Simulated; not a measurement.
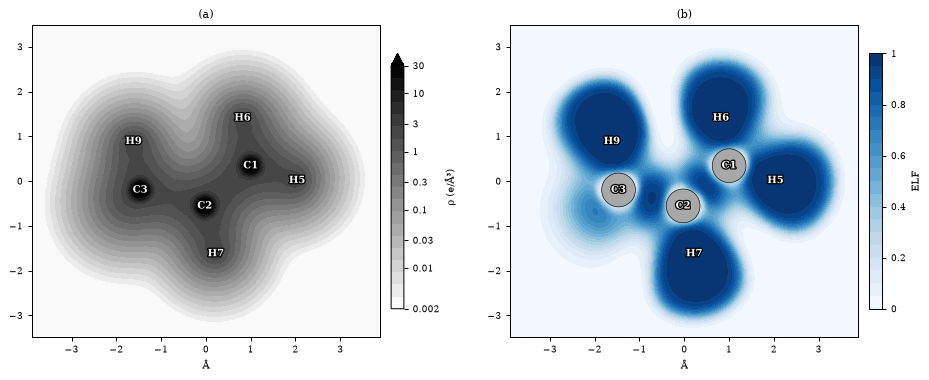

Figure 1: C$_{3}$H$_{6}$Cu (doublet). (a) electron density; (b) ELF on the plane of atoms C3, C2 and H7. Grey discs cover the atomic cores in the ELF map.

Geometry: PBE0-D3(BJ)/pcseg-1.

Method: isolated molecule in a Gaussian basis; Kohn-Sham density functional theory, functional PBE0.

Input

```
crystal:
  periodic: [false, false, false]
  atoms:
    - {symbol: C, position_ang: [-0.955619, -0.288901, -0.306096]}
    - {symbol: C, position_ang: [0.097913, -1.147501, -0.182811]}
    - {symbol: C, position_ang: [1.305069, -1.142886, -1.048734]}
    - {symbol: Cu, position_ang: [-0.016695, 1.094442, 0.938171]}
    - {symbol: H, position_ang: [-1.862847, -0.438509, 0.281566]}
    - {symbol: H, position_ang: [-1.055187, 0.344035, -1.191739]}
    - {symbol: H, position_ang: [0.082430, -1.872439, 0.634526]}
    - {symbol: H, position_ang: [1.475171, -2.134313, -1.490263]}
    - {symbol: H, position_ang: [1.220562, -0.413272, -1.861714]}
    - {symbol: H, position_ang: [2.207342, -0.899440, -0.466345]}
basis:
  gaussian: {orbitals: def2-TZVPD}
hamiltonian: {xc: pbe0}
magnetization: {spin_polarized: true, initial_magnetization: 1}
output: {forces: true, orbitals: {seedname: orbitals}}
```

Run with:

```sh
dft run input.yaml --threads 2 --pin off --max-ram 4350MiB --events-out events.jsonl --progress --plain --runs-dir runs
```

> Read the bonding off the picture.

- The section cuts through C and H sites.
- C–C (1.36 Å): the density is about 2.2 e/Å³ at the midpoint; the ELF peaks at about 0.95 between the atoms: localised, covalent bonding.
- C–H (1.09 Å): ρ at the midpoint is about 2 e/Å³; the ELF climbs to about 1 towards the hydrogen, as it does in any bond to H (a covalent bond by its length).
- C–C (1.49 Å): ρ is about 1.8 e/Å³ halfway; the ELF peaks at about 0.95 between the atoms; a shared electron pair.

Time and hardware: the run behind this (10 atoms in its input) took 14 s (wall time) on 2 threads of Arm Neoverse V1. The host was shared with other jobs. The program was a development build.
